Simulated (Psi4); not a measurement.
**Run report: WOF4, single-point calculation**

System: WOF4, SMILES O=[W](F)(F)(F)F.
Method: B3LYP/def2-TZVP, RKS, dispersion D3(BJ), core potentials def2 (Psi4 1.11).

The geometry comes from this level: PBE0-D4/def2-TZVP.

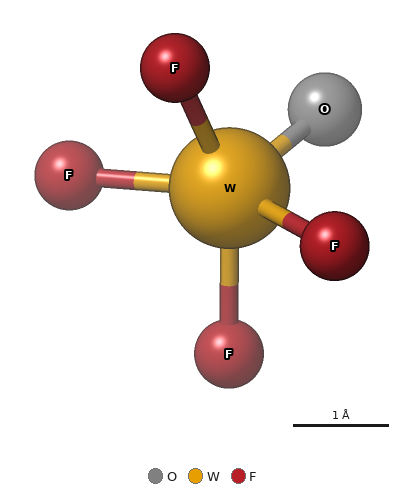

*The input geometry (ball-and-stick view, seen at a tilt). Sticks mark near contacts.*

Summary

- outcome: converged
- total energy: −542.208343 hartree
- dispersion energy: −0.007581 hartree
- basis functions: 195
- HOMO: −11.41 eV
- LUMO: −4.31 eV
- dipole moment: 0.44 D
- hardware: 1 thread of Intel Xeon (Granite Rapids), 32 GiB of memory available, shared host
- wall time: 12 s
- peak memory: 0.87 GiB

The input (f4ow.dat)
```
memory 1600 mb

molecule {
  0 1
  O     -3.07787253    -0.46663007    -0.89040116
  W     -0.07704413    -0.01167851    -0.02227987
  F     -0.23383471     2.20591510     2.67005073
  F      1.01041766     2.72199930    -1.90255737
  F      1.81158595    -1.96673246    -2.21360629
  F      0.56672886    -2.48289226     2.35883174
  units bohr
  symmetry c1
}


energy_value, wavefunction = energy("b3lyp-d3bj/def2-TZVP", return_wfn=True)
print_variables()
```

Launch command:
```bash
psi4 -n 1 f4ow.dat f4ow.out
```

The program's output
```
Psi4 1.11 release

   => Loading Basis Set <=

    Name: DEF2-TZVP
    Role: ORBITAL
    Keyword: BASIS

    !!!  WARNING: ECP capability is in beta. Please check occupations closely.  !!!

   => B3LYP-D3(BJ): Empirical Dispersion <=

        s6 =       1.000000
        s8 =       1.988900
        a1 =       0.398100
        a2 =       4.421100

         ---------------------------------------------------------
                                   SCF
                              RKS Reference
                        1 Threads,   1525 MiB Core
         ---------------------------------------------------------

  ==> Geometry <==

    Molecular point group: c1
    Full point group: C1

    Geometry (in Bohr), charge = 0, multiplicity = 1:

       Center              X                  Y                   Z               Mass
    ------------   -----------------  -----------------  -----------------  -----------------
         O           -3.065316775184    -0.464726606287    -0.886776838061    15.994914619570
         W           -0.064488375184    -0.009775046287    -0.018655548061   183.950930920000
         F           -0.221278955184     2.207818563713     2.673675051939    18.998403162730
         F            1.022973414816     2.723902763713    -1.898933048061    18.998403162730
         F            1.824141704816    -1.964828996287    -2.209981968061    18.998403162730
         F            0.579284614816    -2.480988796287     2.362456061939    18.998403162730

  Running in c1 symmetry.

  Rotational constants: A =      0.09221  B =      0.09221  C =      0.06972 [cm^-1]
  Rotational constants: A =   2764.38281  B =   2764.27947  C =   2090.26821 [MHz]
  Nuclear repulsion =  326.344038974300247

  Charge       = 0
  Multiplicity = 1
  Electrons    = 58
  Nalpha       = 29
  Nbeta        = 29

  ==> Algorithm <==

  SCF Algorithm Type is DF.
  DIIS enabled.
  MOM disabled.
  Fractional occupation disabled.
  Guess Type is SAD.
  Energy threshold   = 1.00e-06
  Density threshold  = 1.00e-06
  Integral threshold = 1.00e-12

  ==> Primary Basis <==

  Basis Set: DEF2-TZVP
    Blend: DEF2-TZVP
    Number of shells: 69
    Number of basis functions: 195
    Number of Cartesian functions: 226
    Spherical Harmonics?: true
    Max angular momentum: 3

  Core potential: DEF2-TZVP
    Number of shells: 4
    Number of ECP primitives: 10
    Number of ECP core electrons: 60
    Max angular momentum: 3

  ==> DFT Potential <==

   => LibXC <=

    Version 7.1.2

   => Composite Functional: B3LYP-D3BJ2B <=

    B3LYP-d3bj2b Hyb-GGA Exchange-Correlation Functional

    Deriv               =              1
    GGA                 =           TRUE
    Meta                =          FALSE

    Exchange Hybrid     =           TRUE
    MP2 Hybrid          =          FALSE

   => Exchange Functionals <=

    0.0800   Slater exchange
    0.7200         Becke 88

   => Exact (HF) Exchange <=

    0.2000               HF

   => Correlation Functionals <=

    0.1900   Vosko, Wilk & Nusair (VWN5_RPA)
    0.8100   Lee, Yang & Parr

   => LibXC Density Thresholds  <==

    XC_HYB_GGA_XC_B3LYP:  1.00E-15

   => Molecular Quadrature <=

    Radial Scheme          =       TREUTLER
    Pruning Scheme         =           NONE
    Nuclear Scheme         =       TREUTLER

    Blocking Scheme        =         OCTREE
    BS radius alpha        =              1
    Pruning alpha          =              1
    Radial Points          =             75
    Spherical Points       =            302
    Total Points           =         130960
    Total Blocks           =           1060
    Max Points             =            256
    Max Functions          =            185
    Weights Tolerance      =       1.00E-15

   => Loading Basis Set <=

    Name: (DEF2-TZVP AUX)
    Role: JKFIT
    Keyword: DF_BASIS_SCF

  ==> Integral Setup <==

  DFHelper Memory: AOs need 0.174 GiB; user supplied 0.656 GiB.
  SCF_SUBTYPE=INCORE selected. In-core MEM_DF algorithm will be used.
  Using in-core AOs.

  ==> MemDFJK: Density-Fitted J/K Matrices <==

    J tasked:                   Yes
    K tasked:                   Yes
    wK tasked:                   No
    Memory [MiB]:               672
    Algorithm:                 Core
    Schwarz Cutoff:           1E-12
    Mask sparsity (%):       7.6266
    Fitting Condition:        1E-10

   => Auxiliary Basis Set <=

  Basis Set: (DEF2-TZVP AUX)
    Blend: DEF2-UNIVERSAL-JKFIT
    Number of shells: 170
    Number of basis functions: 612
    Number of Cartesian functions: 806
    Spherical Harmonics?: true
    Max angular momentum: 6

  Cached 100.0% of DFT collocation blocks in 0.461 [GiB].

  Minimum eigenvalue in the overlap matrix is 2.1196999826E-03.
  Reciprocal condition number of the overlap matrix is 4.2320019631E-04.
    Using symmetric orthogonalization.

  ==> Pre-Iterations <==

  SCF Guess: Superposition of Atomic Densities via on-the-fly atomic UHF (no occupation information).

   -------------------------
    Irrep   Nso     Nmo
   -------------------------
     A        195     195
   -------------------------
    Total     195     195
   -------------------------

  ==> Iterations <==

                           Total Energy        Delta E     RMS |[F,P]|

   @DF-RKS iter SAD:  -540.91272326032629   -5.40913e+02   0.00000e+00
   @DF-RKS iter   1:  -541.34944562005319   -4.36722e-01   7.94229e-03 DIIS/ADIIS
   @DF-RKS iter   2:  -532.64525469142382    8.70419e+00   2.35983e-02 DIIS/ADIIS
   @DF-RKS iter   3:  -542.01181600162488   -9.36656e+00   4.09817e-03 DIIS/ADIIS
   @DF-RKS iter   4:  -541.96172952340714    5.00865e-02   4.26851e-03 DIIS/ADIIS
   @DF-RKS iter   5:  -542.20446311797116   -2.42734e-01   5.09317e-04 DIIS/ADIIS
   @DF-RKS iter   6:  -542.20504428772836   -5.81170e-04   4.94014e-04 DIIS/ADIIS
   @DF-RKS iter   7:  -542.20776733856394   -2.72305e-03   2.05106e-04 DIIS/ADIIS
   @DF-RKS iter   8:  -542.20833015366054   -5.62815e-04   3.04818e-05 DIIS
   @DF-RKS iter   9:  -542.20834094652639   -1.07929e-05   1.26137e-05 DIIS
   @DF-RKS iter  10:  -542.20834279957228   -1.85305e-06   2.31526e-06 DIIS
   @DF-RKS iter  11:  -542.20834286164211   -6.20698e-08   4.57162e-07 DIIS
  Energy and wave function converged.

  ==> Post-Iterations <==

   Electrons on quadrature grid:
      Ntotal   =   57.9999787363 ; deviation = -2.126e-05

    Orbital Energies [Eh]
    ---------------------

    Doubly Occupied:

       1A    -24.724835     2A    -24.724824     3A    -24.724820
       4A    -24.724817     5A    -19.222231     6A     -3.168590
       7A     -1.821424     8A     -1.816807     9A     -1.816806
      10A     -1.228818    11A     -1.222780    12A     -1.195800
      13A     -1.195793    14A     -0.998271    15A     -0.572923
      16A     -0.554906    17A     -0.552497    18A     -0.540622
      19A     -0.540618    20A     -0.508505    21A     -0.479451
      22A     -0.479447    23A     -0.467631    24A     -0.467629
      25A     -0.463485    26A     -0.447875    27A     -0.438211
      28A     -0.419289    29A     -0.419285

    Virtual:

      30A     -0.158442    31A     -0.099033    32A     -0.099021
      33A     -0.051015    34A     -0.011830    35A      0.013470
      36A      0.087512    37A      0.087516    38A      0.089020
      39A      0.190453    40A      0.203479    41A      0.209989
      42A      0.209992    43A      0.227831    44A      0.240753
      45A      0.439385    46A      0.448175    47A      0.448179
      48A      0.513555    49A      0.523504    50A      0.523506
      51A      0.546808    52A      0.569066    53A      0.624978
      54A      0.632653    55A      0.632656    56A      0.676827
      57A      0.687892    58A      0.707356    59A      0.707370
      60A      0.720136    61A      0.766885    62A      0.766887
      63A      0.887425    64A      0.911997    65A      0.915103
      66A      0.915105    67A      0.932742    68A      0.943531
      69A      0.943547    70A      0.949115    71A      0.957156
      72A      0.994033    73A      0.994077    74A      0.994083
      75A      1.081895    76A      1.243804    77A      1.243817
      78A      1.431317    79A      1.456521    80A      1.482095
      81A      1.573964    82A      1.619764    83A      1.830980
      84A      1.830997    85A      1.881113    86A      1.931201
      87A      1.933179    88A      1.933190    89A      1.936583
      90A      1.962166    91A      1.980601    92A      2.025259
      93A      2.025295    94A      2.062297    95A      2.201945
      96A      2.202007    97A      2.210041    98A      2.300884
      99A      2.337063   100A      2.337068   101A      2.457379
     102A      2.542912   103A      2.571715   104A      2.580614
     105A      2.580635   106A      2.681158   107A      2.681194
     108A      2.868474   109A      3.195417   110A      3.199572
     111A      3.211607   112A      3.222453   113A      3.222463
     114A      3.278926   115A      3.278953   116A      3.377683
     117A      3.500212   118A      3.606453   119A      3.607250
     120A      3.607265   121A      3.637694   122A      3.922038
     123A      3.950604   124A      3.950701   125A      4.128978
     126A      5.039545   127A      5.039546   128A      5.050458
     129A      5.072414   130A      5.133605   131A      5.133613
     132A      5.149665   133A      6.164007   134A      6.217081
     135A      6.443694   136A      6.443696   137A      6.643833
     138A      6.766078   139A      6.785874   140A      6.785876
     141A      6.786654   142A      6.798374   143A      6.798379
     144A      6.803766   145A      6.804905   146A      6.808179
     147A      6.810702   148A      6.810707   149A      6.811457
     150A      6.812025   151A      6.812047   152A      6.812051
     153A      6.812502   154A      6.813561   155A      6.816552
     156A      6.816889   157A      6.816890   158A      6.833222
     159A      6.855605   160A      6.865143   161A      6.865152
     162A      6.898174   163A      6.905898   164A      6.927006
     165A      6.927023   166A      8.184654   167A      8.204881
     168A      8.204892   169A      8.221375   170A      8.224288
     171A      8.224295   172A      8.226674   173A      8.246408
     174A      8.249965   175A      8.349875   176A      8.363578
     177A      8.363610   178A      8.431778   179A      8.455757
     180A      8.455763   181A      8.563595   182A      8.640376
     183A      8.736028   184A      8.736093   185A      8.756376
     186A     41.962414   187A     41.962574   188A     42.362524
     189A     43.491626   190A     56.671926   191A     56.671940
     192A     56.718882   193A     56.897392   194A     69.859753
     195A    581.621162

    Final Occupation by Irrep:
              A
    DOCC [    29 ]
    NA   [    29 ]
    NB   [    29 ]

  @DF-RKS Final Energy:  -542.20834286164211

   => Energetics <=

    Nuclear Repulsion Energy =            326.3440389743002470
    One-Electron Energy =               -1423.5414642551511406
    Two-Electron Energy =                 602.0359917985846323
    DFT Exchange-Correlation Energy =     -47.0393288009474801
    Empirical Dispersion Energy =          -0.0075805784284893
    VV10 Nonlocal Energy =                  0.0000000000000000
    Total Energy =                       -542.2083428616422225

Computation Completed

Properties will be evaluated at   0.000000,   0.000000,   0.000000 [a0]

Properties computed using the SCF density matrix

 Multipole Moments:

 ------------------------------------------------------------------------------------
     Multipole            Electronic (a.u.)      Nuclear  (a.u.)        Total (a.u.)
 ------------------------------------------------------------------------------------

 L = 1.  Multiply by 2.5417464519 to convert [e a0] to [Debye]
 Dipole X            :         -3.2552274            3.4207156            0.1654882
 Dipole Y            :         -0.4933571            0.5184683            0.0251112
 Dipole Z            :         -0.9416612            0.9895525            0.0478913
 Magnitude           :                                                    0.1740990

 ------------------------------------------------------------------------------------

	total time  =         11 seconds =       0.18 minutes

  Variable Map:
  ----------------------------------------------------------------------------
  "B3LYP-D3(BJ) DISPERSION CORRECTION ENERGY" =>      -0.007580578428
  "CURRENT ENERGY"                            =>    -542.208342861642
  "CURRENT REFERENCE ENERGY"                  =>    -542.208342861642
  "DD SOLVATION ENERGY"                       =>       0.000000000000
  "DFT FUNCTIONAL TOTAL ENERGY"               =>    -542.200762283214
  "DFT TOTAL ENERGY"                          =>    -542.208342861642
  "DFT VV10 ENERGY"                           =>       0.000000000000
  "DFT XC ENERGY"                             =>     -47.039328800947
  "DISPERSION CORRECTION ENERGY"              =>      -0.007580578428
  "GRID ELECTRONS ALPHA"                      =>      28.999989368172
  "GRID ELECTRONS BETA"                       =>      28.999989368172
  "GRID ELECTRONS TOTAL"                      =>      57.999978736344
  "NUCLEAR REPULSION ENERGY"                  =>     326.344038974300
  "ONE-ELECTRON ENERGY"                       =>   -1423.541464255151
  "PCM POLARIZATION ENERGY"                   =>       0.000000000000
  "PE ENERGY"                                 =>       0.000000000000
  "SCF ITERATION ENERGY"                      =>    -542.208342861642
  "SCF ITERATIONS"                            =>      11.000000000000
  "SCF TOTAL ENERGY"                          =>    -542.208342861642
  "TWO-ELECTRON ENERGY"                       =>     602.035991798585
  "XC GRID RADIAL POINTS"                     =>      75.000000000000
  "XC GRID SPHERICAL POINTS"                  =>     302.000000000000
  "XC GRID TOTAL POINTS"                      =>  130960.000000000000

  Array Variable Map:
  ----------------------------------------------------------------------------
  "CURRENT DIPOLE"                            =>       0.165488150328 ... 0.047891287945 1 by 3
  "SCF DIPOLE"                                =>       0.165488150328 ... 0.047891287945 1 by 3
  "SCF TOTAL ENERGIES"                        =>    -540.912723260326 ... -542.208342861642 1 by 12

    Psi4 run time: 0:00:11.35
```

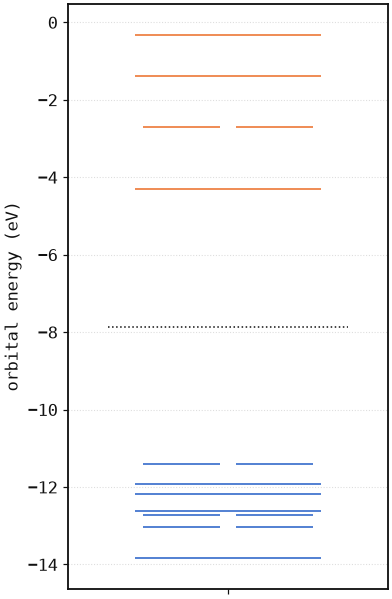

*Orbital energies near the frontier; the dotted line parts filled from empty levels, and levels within 0.02 eV of each other stand side by side.*

Highest filled −11.41 eV, lowest empty −4.31 eV, 7.10 eV apart.
